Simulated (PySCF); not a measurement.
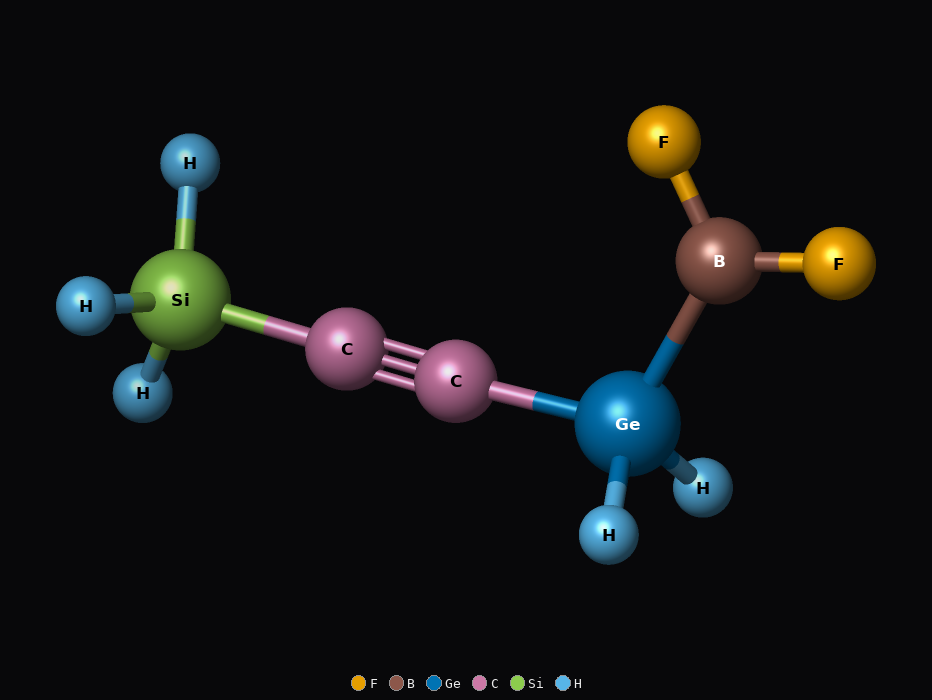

Rendered structure (ball-and-stick style). Multiple sticks mark multiple bonds (one Kekulé form).

Computed geometry: GFN2-xTB optimisation. No frequency run is at hand to confirm it as a minimum.

Q: Give the formula.

A: C2H5BF2GeSi, 12 atoms: 2 carbon, 5 hydrogen, 1 boron, 2 fluorine, 1 germanium and 1 silicon.

Q: Name some functional groups or characteristic bonds that it holds.

A: Among them: alkyne, Si–H bond.

Q: Count the bonded pairs by element.

A: 3 Si–H, 2 B–F, 2 Ge–H, 1 B–Ge, 1 C–Ge, 1 C–C, 1 C–Si.

Q: Give a SMILES string for it.

A: F[B](F)[GeH2][C]#C[SiH3]

Cost: the TDDFT B3LYP/def2-SVPD run behind this (12 atoms in its input) needed 75 s of wall time on one thread of Arm Neoverse N1, with a peak memory of 0.81 GiB. The host was shared with other jobs.
